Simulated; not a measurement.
**What other settings do to the phonons of ZrCdS3 (model cell, started as cubic perovskite with Zr in the octahedra)**

Aim: a phonon run on ZrCdS3 (model cell, started as cubic perovskite with Zr in the octahedra) at the usual settings, then tests of other inputs against it.

Calculated with an electronic-structure code; DFT PBEsol, scalar-relativistic, plane waves, PAW; PAW set soft_1.

The structure was built from a prototype and need not be the compound's stable phase.

### 1. Set-up

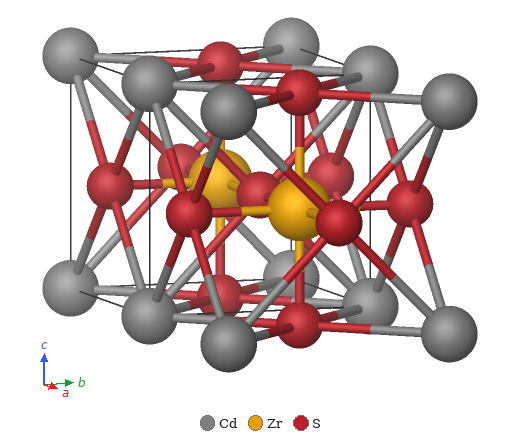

The cell as given, slightly off an axis (cadmium grey, zirconium orange, sulfur red). 2×1×1 cells are drawn. Some periodic images of atoms are drawn too.

### 2. Linear response at the zone centre

The cell comes from relaxations at this level that are not shown. The zone centre comes first: it holds the modes that light can see, as far as symmetry allows. No field response is asked, since the mesh shows no gap.

Input file input.yaml:

```yaml
crystal:
  lattice:
    - [4.9204475525, 0.0, 0.0]
    - [0.0, 4.9204475525, 0.0]
    - [0.0, 0.0, 4.9204475525]
  atoms:
    - { symbol: Cd, position: [0.0, 0.0, 0.0] }
    - { symbol: Zr, position: [0.5, 0.5, 0.5] }
    - { symbol: S, position: [0.5, 0.5, 0.0] }
    - { symbol: S, position: [0.5, 0.0, 0.5] }
    - { symbol: S, position: [0.0, 0.5, 0.5] }
kpoints:
  mp_grid: { grid: [8, 8, 8] }
hamiltonian:
  xc: pbesol
  pseudopotentials: { kind: paw, paw: { folder: soft_1 }, xc_functional: pbe }
scf:
  occupations: { method: methfessel_paxton, width: 0.2 }
output:
  eigenvalues: true
phonons:
  method: dfpt
```

Command:

```bash
> dft run input.yaml --threads 8 --pin off --max-ram 16384MiB --backend cpu --events-out ev --progress --plain --runs-dir out
```

Numbers of over 12 decimals in the logs are rounded to 6 here.

Output:

```text
zone centre: on kpoints.mp_grid the ground state, and the responses unless they are solved on pairs of k-points, stand on 125 of the mesh's 512 k-points, reduced under 8 symmetry operations, with k and −k counted as one. Each operation leaves every solved displacement unchanged or reverses it
Engine: dft, x86_64-unknown-linux-gnu
Pseudopotentials: kind: paw
Pseudopotential: Cd, paw, valence charge 20, recommended cutoff 420 eV (normal), soft_1/Cd.paw
Pseudopotential: Zr, paw, valence charge 12, recommended cutoff 420 eV (normal), soft_1/Zr.paw
Pseudopotential: S, paw, valence charge 6, recommended cutoff 420 eV (normal), soft_1/S.paw
Functional definition: PBEsol
  exchange = pbesol_x
  correlation = pbesol_c
Crystal: 5 atoms, lattice volume = 119.128 Å³
Basis set: ecut = 420 eV, 2325 PW (Γ), exchange–correlation on 72×72×72 points (8 copies of the dense FFT grid, shifted against one another)
Bands: 30, of which v1, the nominal top of the filled ones, is band 25 counted from 1 (24 counted from 0)
Symmetry: 48 space group operations
k-points: 125 of 512 (irreducible under 8 space group operations)
Non-local potential: Cd, projectors of the file, l = 0: 3, l = 1: 2, l = 2: 2, l = 3: 1
Non-local potential: Zr, projectors of the file, l = 0: 3, l = 1: 2, l = 2: 2, l = 3: 1
Non-local potential: S, projectors of the file, l = 0: 2, l = 1: 2, l = 2: 1
PAW form: soft (Blöchl's): semilocal exchange-correlation on the pseudo side does not see the compensation charge
PAW frozen core: Cd, regenerated for the run's functional, and the local potential with it (the file was generated under x = pbe(κ = 0.804, μ = 0.219515), c = pbe(β = 0.066725))
PAW frozen core: Zr, regenerated for the run's functional, and the local potential with it (the file was generated under x = pbe(κ = 0.804, μ = 0.219515), c = pbe(β = 0.066725))
PAW frozen core: S, regenerated for the run's functional, and the local potential with it (the file was generated under x = pbe(κ = 0.804, μ = 0.219515), c = pbe(β = 0.066725))
PAW one-centre angular grid: Cd, 590 points (default); XC on 64 Gauss nodes
PAW one-centre angular grid: Zr, 590 points (default); XC on 64 Gauss nodes
PAW one-centre angular grid: S, 110 points (default); XC on 64 Gauss nodes
Initial density: superposition of atomic densities (chi_scale 0.1, normalization cell, long waves kept (reshape's long-wave potential 0.00 eV rms))
Initial wavefunctions: pseudopotential atomic-orbital guess
Functional: x = pbesol(κ = 0.804, μ = 0.123457), c = pbesol(β = 0.046)
SCF iter   1: F=—  HF=-14971.455358 eV  |F-HF|=—  |Δ(HF+E_count)|=         —  Δρ=3.98e-2  dr2=4.29e0  ethr=3.10e-3  ⟨swp⟩=6.1  Hψ=16476  notcnv=0
preconditioner: auto → Kerker (q_TF=auto, 2.361 Å⁻¹)  [metal: Δε(μ)=0.001 eV  Ē_g=7.791 eV  σ=0.200 eV  W_gap=0.00  n_scr=26 (ndim 8)  ℏωp=19.8 eV  f_vac=0.000  D(μ)=3.09/eV (n_scr^D=18)]
SCF iter   2: F=—  HF=-14970.829781 eV  |F-HF|=—  |Δ(HF+E_count)|=   6.26e-1  S|Δr|=    0.00e0  Δρ=2.28e-2  dr2=1.77e0  ethr=3.10e-3  ⟨swp⟩=2.0  Hψ=5147  notcnv=0
SCF iter   3: F=—  HF=-14970.411060 eV  |F-HF|=—  |Δ(HF+E_count)|=   4.19e-1  S|Δr|=    0.00e0  Δρ=6.28e-3  dr2=1.65e-1  ethr=3.10e-3  ⟨swp⟩=2.7  Hψ=6040  notcnv=0
SCF iter   4: F=—  HF=-14970.369228 eV  |F-HF|=—  |Δ(HF+E_count)|=   4.18e-2  S|Δr|=    0.00e0  Δρ=2.59e-3  dr2=1.77e-2  ethr=3.29e-4  ⟨swp⟩=2.5  Hψ=7320  notcnv=0
SCF iter   5: F=—  HF=-14970.366068 eV  |F-HF|=—  |Δ(HF+E_count)|=   3.16e-3  S|Δr|=    0.00e0  Δρ=8.87e-4  dr2=8.64e-4  ethr=3.55e-5  ⟨swp⟩=2.0  Hψ=5359  notcnv=0
SCF iter   6: F=—  HF=-14970.366036 eV  |F-HF|=—  |Δ(HF+E_count)|=   3.17e-5  S|Δr|=    0.00e0  Δρ=2.02e-4  dr2=6.94e-5  ethr=1.73e-6  ⟨swp⟩=2.0  Hψ=6977  notcnv=0  defer=6
SCF iter   7: F=—  HF=-14970.366076 eV  |F-HF|=—  |Δ(HF+E_count)|=   4.04e-5  S|Δr|=    0.00e0  Δρ=5.62e-5  dr2=7.93e-6  ethr=1.39e-7  ⟨swp⟩=2.1  Hψ=4789  notcnv=0  defer=6
SCF iter   8: F=—  HF=-14970.366076 eV  |F-HF|=—  |Δ(HF+E_count)|=   7.86e-7  S|Δr|=    0.00e0  Δρ=1.17e-5  dr2=2.67e-7  ethr=1.59e-8  ⟨swp⟩=2.1  Hψ=5595  notcnv=0  defer=6
SCF iter   9: F=—  HF=-14970.366091 eV  |F-HF|=—  |Δ(HF+E_count)|=   1.52e-5  S|Δr|=    0.00e0  Δρ=3.49e-6  dr2=3.14e-8  ethr=5.35e-10  ⟨swp⟩=2.1  Hψ=5170  notcnv=0  defer=6
SCF iter  10: F=—  HF=-14970.366091 eV  |F-HF|=—  |Δ(HF+E_count)|=  4.55e-10  S|Δr|=    0.00e0  Δρ=5.38e-7  dr2=3.87e-10  ethr=6.29e-11  ⟨swp⟩=2.3  Hψ=5791  notcnv=0  defer=6
SCF iter  11: F=-14970.366091 eV  HF=-14970.366091 eV  |F-HF|=1.09e-11  |Δ(HF+E_count)|=  2.67e-10  S|Δr|=    0.00e0  Δρ=1.03e-7  dr2=8.66e-12  ethr=1.00e-12  ⟨swp⟩=7.0  Hψ=22529  notcnv=0
SCF 1 converged in 11 iterations: F = -14970.366091 eV  dr2 = 8.66e-12
  greatest PAW one-centre occupation: 1.000 electrons in one spin orbital (limit 2), on the Cd atom at site 0 (counted from 0), in its partial waves of l = 0
DFPT response loops at Γ: preconditioner auto → Kerker (q_TF=auto, 2.361 Å⁻¹) (partly filled bands, converged f_vac=0.003); β = 1.00, the filter's whole step (`scf.mixing.beta` (0.50) is not read by the response loops under this deck's `scf.mixing.preconditioner`; to damp them name `kerker` or `kerker_dos`, under which they read `scf.mixing.beta`, and type it under 1.00, their step now; both keys bind the ground state too); Broyden in place of MSR1
SCF converged after 11 iterations
Stability not checked: this state was not tested for a lower state beside it, because cold or Methfessel-Paxton smearing, or corrected tetrahedra, fill the levels in a way that the test cannot read (fill_not_monotonic; see scf.lower_state_search)
Free energy (F): -14970.366091 eV
Harris-Foulkes:  -14970.366091 eV  (|F-HF|=1.09e-11)
Internal energy: -14970.356736 eV  (E = F + TS)
E sigma→0 (E₀):  -14970.363752 eV
Entropy (-TS):   -0.009355 eV (-1.871 meV/atom)
Fermi energy:    7.115321 eV
--- Per-component energies (eV) ---
  E_band       = -680.112925
  E_kinetic    = 1072.169271
  E_local      = -5109.758506  (includes V_loc(G=0)·N_el)
  E_nonlocal   = 303.449023
  E_hartree    = 2180.594807
  E_xc         = -570.622034
  E_vxc        = -622.245119  (∫ρ·V_xc dr)
  E_paw        = -8718.291825  (= ΣΔE_a)
  E_vpaw       = -684.917493  (= ΣTr[D̂ρ^β])
  E_aug_tail   = 0.000266  (compensation charges beyond the density's cutoff)
  E_ewald      = -4128.591268
  E_core_change = 0.693530  (= ΣΔE_core)
  E_smearing   = -0.009355  (= −TS)
  E_closure    = -0.000000  (closes the sum)
  Σ components = -14970.366091   (vs F -14970.366091, Δ=0.00e0)
--- Band table (eV; the first three rows and the last of 125) ---
  k-point 0: bands = [... 21 lower, 6.1008, 6.1008, 6.7086, 6.7086, 6.7086, 7.8622, 7.8622, 7.8622, ... 1 higher]
  k-point 1: bands = [... 21 lower, 5.8765, 6.0477, 6.6030, 6.6030, 6.6730, 7.8692, 8.3346, 8.3346, ... 1 higher]
  k-point 2: bands = [... 21 lower, 5.3966, 5.9262, 6.5796, 6.5796, 7.2472, 7.8863, 9.2105, 9.2105, ... 1 higher]
  k-point 124: bands = [... 21 lower, 3.2528, 5.6842, 7.3617, 7.3617, 7.3617, 10.7764, 10.7764, 10.7764, ... 1 higher]
--- Phonons (Γ-DFPT): 4 representative perturbations + reference, on 125 of 512 k-points (Σ response iterations 12) ---
  k mesh reduced under 8 symmetry operations, with k and −k counted as one. Each operation leaves every solved displacement unchanged or reverses it
  ASR residual: 7.751e-5 → 0.000e0 eV/Å²; symmetrization residual: 1.877e-5 eV/Å²
  ASR residual per site (eV/Å²): 5.25e-5 7.22e-6 7.75e-5 7.75e-5 7.75e-5
  Γ frequencies (cm⁻¹): -135.65 -135.65 -135.65 -118.82 -118.82 -118.82 -57.26 -57.26 -57.26 0.00 0.00 0.00 356.74 356.74 356.74
  non-analytic LO–TO correction: not included (Born effective charges unavailable; polar crystals: no LO–TO splitting at Γ)
```

It took 24 s on 8 threads of AMD EPYC 7B13 (Zen 3), shared host; peak memory 1.7 GiB.

Reading the cycles: dr2 is the Hartree energy of the density residual (eV), the measure of convergence; HF is the Harris–Foulkes estimate of the energy, which meets the free energy F at convergence.

Numbers from this step:

| Item | Value |
| --- | --- |
| volume per atom | 23.83 Å³ |
| gap on the k-mesh | 0 eV |
| sum-rule residual before enforcement | 7.75e-5 eV/Å² |
| point group | m-3m |
| highest optical mode at the zone centre (no LO-TO term) | 356.7 cm⁻¹ |
| lowest optical zone-centre mode | -135.7 cm⁻¹ |

Patterns of degenerate modes are one choice out of their space. Modes at Γ, with each element's share of the kinetic energy (negative means imaginary):

```tsv
mode	frequency (cm⁻¹)	symmetry	Cd %	Zr %	S %
1	-135.7	T2u	0	0	100
2	-135.7	T2u	0	0	100
3	-135.7	T2u	0	0	100
4	-118.8	T1u	18	10	73
5	-118.8	T1u	18	10	73
6	-118.8	T1u	18	10	73
7	-57.3	T1u	45	49	6
8	-57.3	T1u	45	49	6
9	-57.3	T1u	45	49	6
10	0.0	acoustic	37	30	32
11	0.0	acoustic	37	30	32
12	0.0	acoustic	37	30	32
13	356.7	T1u	0	11	89
14	356.7	T1u	0	11	89
15	356.7	T1u	0	11	89
```

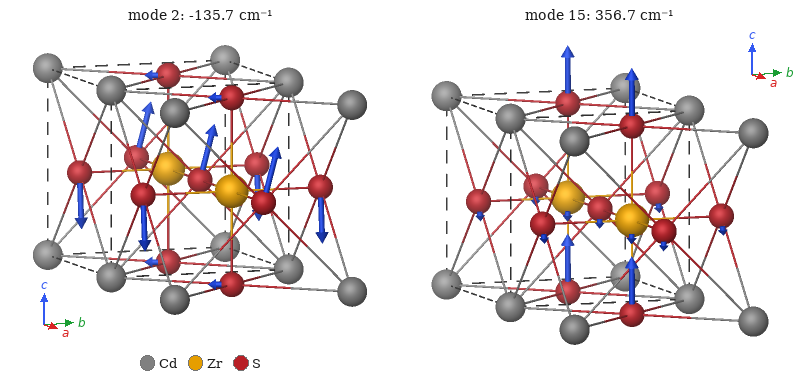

Displacement patterns of modes 2 and 15 at Γ; arrows are exaggerated. 2×1×1 cells are drawn. Some periodic images of atoms are drawn too.

Before it was imposed, the acoustic sum rule was missed by 7.8e-5 eV/Å². Small misses are needed for a sound result but don't prove that mesh and cutoff are converged. The lowest optical mode is imaginary, 135.7i cm⁻¹, so the energy falls along it.

### 3. Response at finite wavevector

Stability and thermal properties need the whole zone. Linear response on a 2×2×2 q mesh gives force constants as far as a supercell of that size would.

input.yaml: that of step 2 with these lines changed.

```diff
@@ -22 +22,8 @@
   method: dfpt
+  qmesh: [2, 2, 2]
+  temperatures: { t_max: 1000, t_step: 50 }
+  qpath:
+    path:
+      - [[0.0, 0.0, 0.0], [0.0, 0.5, 0.0], [0.5, 0.5, 0.0], [0.0, 0.0, 0.0], [0.5, 0.5, 0.5], [0.0, 0.5, 0.0]]
+      - [[0.5, 0.5, 0.5], [0.5, 0.5, 0.0]]
+    npoints: 10
```

Output:

```text
[...]
Crystal: 5 atoms, lattice volume = 119.128 Å³
Basis set: ecut = 420 eV, 2325 PW (Γ), exchange–correlation on 72×72×72 points (8 copies of the dense FFT grid, shifted against one another)
Bands: 30, of which v1, the nominal top of the filled ones, is band 25 counted from 1 (24 counted from 0)
Symmetry: 48 space group operations
k-points: 35 of 512
[...]
SCF iter   1: F=—  HF=-14971.455202 eV  |F-HF|=—  |Δ(HF+E_count)|=         —  Δρ=3.98e-2  dr2=4.29e0  ethr=3.10e-3  ⟨swp⟩=6.0  Hψ=4609  notcnv=0
[...]
SCF iter  11: F=-14970.366091 eV  HF=-14970.366091 eV  |F-HF|=1.46e-11  |Δ(HF+E_count)|=  2.46e-10  S|Δr|=    0.00e0  Δρ=9.46e-8  dr2=7.45e-12  ethr=1.00e-12  ⟨swp⟩=6.7  Hψ=6217  notcnv=0
SCF 1 converged in 11 iterations: F = -14970.366091 eV  dr2 = 7.45e-12
[...]
iter 1 solved again at ethr=1.25e-6 eV; its pass at ethr=3.10e-3 eV (dr2=6.26e-4 eV) is discarded
SCF iter   1: F=—  HF=-14970.366089 eV  |F-HF|=—  |Δ(HF+E_count)|=         —  Δρ=2.04e-6  dr2=2.20e-9  ethr=1.25e-6  ⟨swp⟩=3.3  Hψ=7267  notcnv=0
eigensolver tolerance schedule: the retry pair's looser diagonalisation over-reported the residual by 285096.25 of it (diagonalisation noise at an unbounded share of the residual, at the tolerance the schedule requests for it); recorded, not acted on — ethr = c·dr2/N_el stays at c = 1.0e-1
[...]
SCF iter   2: F=—  HF=-14970.366091 eV  |F-HF|=—  |Δ(HF+E_count)|=   1.36e-6  S|Δr|=    0.00e0  Δρ=9.80e-7  dr2=5.56e-10  ethr=4.39e-12  ⟨swp⟩=5.1  Hψ=3562  notcnv=0
[...]
SCF iter   7: F=-14970.366091 eV  HF=-14970.366091 eV  |F-HF|=3.64e-12  |Δ(HF+E_count)|=    0.00e0  S|Δr|=    0.00e0  Δρ=1.28e-7  dr2=9.03e-12  ethr=1.00e-12  ⟨swp⟩=1.7  Hψ=2349  notcnv=0
SCF 2 converged in 7 iterations: F = -14970.366091 eV  dr2 = 9.03e-12
phonons: the bands overlap, so this run is a metal and interpolates without the dipole-dipole term. If the crystal is really an insulator or semiconductor, its LO-TO splitting is missing
NSCF: frozen V_eff on 35 k-points
WARN: eigensolver did not converge (k=33): 1 band(s) unlocked after 2 eigensolves, warm-restarted (20 sweeps on the last) at ethr=1.77e-12 eV (storage-precision floor; scheduled 1.00e-12 eV) (lowest unlocked band 29, counted from 0; max residual 3.07e-2 eV among the unlocked bands, 3.07e-2 eV over every band; other slots of this pass that fall short are told together in one closing line; warning suppressed until the next SCF loop or pass starts)
[...]
DFPT response loops at q = (0, 0, 0) (fractional): preconditioner auto → Kerker (q_TF=auto, 2.361 Å⁻¹) (partly filled bands, converged f_vac=0.003); β = 1.00, the filter's whole step (`scf.mixing.beta` (0.50) is not read by the response loops under this deck's `scf.mixing.preconditioner`; to damp them name `kerker` or `kerker_dos`, under which they read `scf.mixing.beta`, and type it under 1.00, their step now; both keys bind the ground state too); Broyden in place of MSR1
[...]
SCF converged after 11 iterations
[...]
Free energy (F): -14970.366091 eV
[...]
Internal energy: -14970.356736 eV  (E = F + TS)
E sigma→0 (E₀):  -14970.363752 eV
Entropy (-TS):   -0.009355 eV (-1.871 meV/atom)
Fermi energy:    7.115321 eV
[...]
--- Band table (eV; the first three rows and the last of 35) ---
  k-point 0: bands = [... 21 lower, 6.1008, 6.1008, 6.7086, 6.7086, 6.7086, 7.8622, 7.8622, 7.8622, ... 1 higher]
  k-point 1: bands = [... 21 lower, 5.8765, 6.0477, 6.6030, 6.6030, 6.6730, 7.8692, 8.3346, 8.3346, ... 1 higher]
  k-point 2: bands = [... 21 lower, 5.3966, 5.9262, 6.5796, 6.5796, 7.2472, 7.8863, 9.2105, 9.2105, ... 1 higher]
  k-point 34: bands = [... 21 lower, 3.2528, 5.6842, 7.3617, 7.3617, 7.3617, 10.7764, 10.7764, 10.7764, ... 1 higher]
--- Phonons (Γ-DFPT): 4 representative perturbations + reference (Σ response iterations 12) ---
  ASR residual: 5.530e-5 → 0.000e0 eV/Å²; symmetrization residual: 1.810e-5 eV/Å²
  ASR residual per site (eV/Å²): 4.00e-5 3.02e-5 5.53e-5 5.53e-5 5.53e-5
[...]
--- Phonons (arbitrary-q DFPT): 4 irreducible q on the 2×2×2 mesh ---
  q = [0.0000, 0.0000, 0.0000] (star 1, of the zone-centre solve; hermiticity 2.93e-6, symmetrization 2.03e-12): -135.65 -135.65 -135.65 -118.82 -118.82 -118.82 -57.26 -57.26 -57.26 -0.00 0.00 0.00 356.74 356.74 356.74
  q = [0.0000, 0.0000, -0.5000] (star 3, 9 solved perturbations in 975 linear systems a pass and spin channel, the states on 125 of 512 k-point pairs; hermiticity 8.91e-7, symmetrization 2.20e-12): -129.29 -118.02 -118.02 -71.32 -71.32 -53.69 -50.76 -50.76 -31.80 51.06 51.06 199.92 361.37 361.37 414.85
[...]
sum rule: each row above includes the acoustic sum rule's correction from the zone centre's row sums; it moved no ω² by more than (0.68 cm⁻¹)²
  mesh force constants: q→R imaginary residual 2.89e-18; ASR residual 5.530e-5 → 0.000e0 eV/Å²; symmetrization residual 1.776e-14 eV/Å²
  interpolated dispersion: 62 rows × 15 modes
  density of states and harmonic sums: on the 14×14×14 q-mesh, interpolated from the force constants of a 2×2×2 supercell (no non-analytic term)
  largest difference from the sums on the solved wave vectors: F 2.18e-1 eV, S 3.16e-4 and C_V 9.86e-5 eV/K
  zero-point energy: 0.105719 eV/cell   skipped modes (ω ≤ 0): 875, of them read as no rigid motion or as one in doubt: 872 (7.105e0 modes/cell left out, lowest -183.56 cm⁻¹)   left out of the sums: 4.74e-1 of the cell's modes: C_V's classical limit lies that fraction below 3 k_B per atom; for a crystal, a wire or a layer, F and S can be off by more, and a phonons.interpolated_qmesh denser along its periods is the remedy for the sampling
```

The job ended after 1.7 min (8 threads; peak memory 1.5 GiB; 13 min of CPU time).

Numbers from this step:

| Quantity | Value |
| --- | --- |
| sum-rule residual before enforcement | 5.53e-5 eV/Å² |
| lowest frequency on the path | -183.6 cm⁻¹ |
| highest frequency on the path or at a solved wavevector | 466.9 cm⁻¹ |
| lowest mode on the q mesh (acoustic modes at Γ apart) | -183.6 cm⁻¹ |

Frequencies (cm⁻¹) solved at each irreducible wavevector; negative means imaginary. Frequencies by wavevector, by row:

```tsv
q in reciprocal lattice units	star	mode 1	mode 2	mode 3	mode 4	mode 13	mode 14	mode 15
0 0 0	1	-135.7	-135.7	-135.7	-118.8	356.7	356.7	356.7
0 0 -0.5	3	-129.3	-118	-118	-71.3	361.4	361.4	414.9
0 -0.5 -0.5	3	-183.6	-97.4	-97.4	-64.5	364.2	367.4	446.3
-0.5 -0.5 -0.5	1	-180.2	-180.2	-180.2	-64.9	361.9	361.9	466.9
```

Symmetry leaves 4 wavevectors to solve. The lowest mode among them, the acoustic zeros apart, lies at q = (0, -0.5, -0.5) and is imaginary, 183.6i cm⁻¹, so the energy falls along it.

(Continued in part 2 of 2.)

[Logs are printed without paths, hosts, clocks, repeated set-up lines and the standing remarks that a program may print on its own settings, such as how far it seeks lower states.]

[Hosts, paths, dates, database ids (printed as entryN), source tags and the programs' standing remarks are cut or masked in the printed files.]
